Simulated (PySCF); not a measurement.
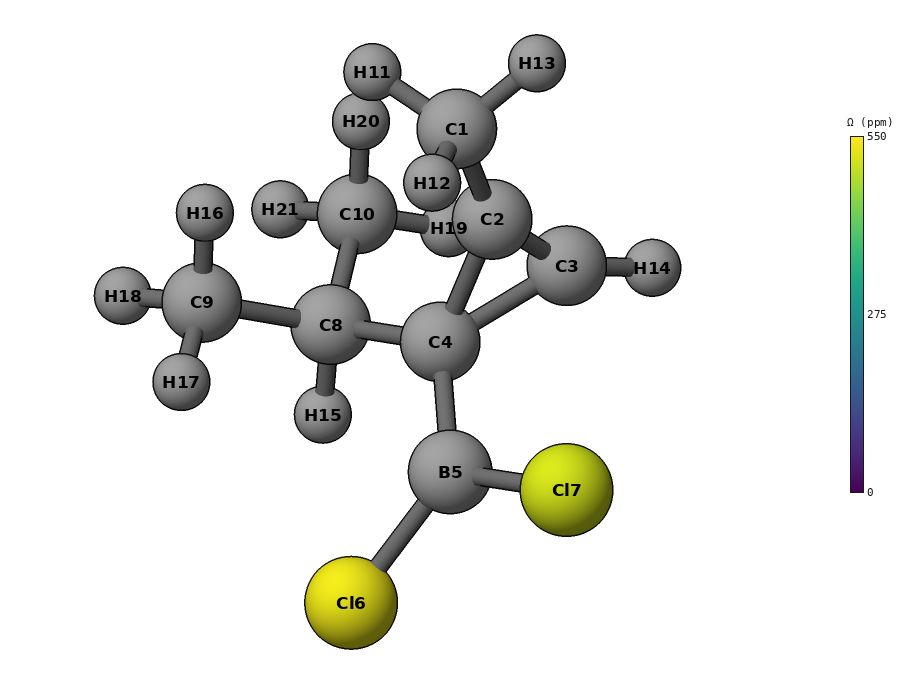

The Cl atoms are coloured by the span of their shielding tensor. The computed structure is the end point of a GFN2-xTB optimisation. No frequency run is at hand to confirm it as a minimum. Properties computed with GIAO PBE0/pcSseg-1 NMR shielding, non-relativistic, gas phase (PySCF 2.14.0). Principal shieldings σ11 ≤ σ22 ≤ σ33, span Ω = σ33 − σ11, skew κ = 3(σiso − σ22)/Ω.

Give the shielding tensors of the Cl atoms.

```csv
atom,σ11,σ22,σ33,σiso,Ω,κ
Cl6,404.8,740.5,938.0,694.4,533.2,−0.26
Cl7,422.1,747.3,934.3,701.2,512.1,−0.27
```

Shieldings and span in ppm.

The geometry is semi-empirical. Around B such bond lengths and angles can be off by a tenth of an ångström or more and by several degrees, and values that hang on the shape move with them.

The PBE0/pcSseg-1 NMR shielding run behind this (21 atoms in its input) took 1.9 min of wall time on one thread of Arm Neoverse N1, with a peak memory of 1.1 GiB. The host was shared, so the time is rough.
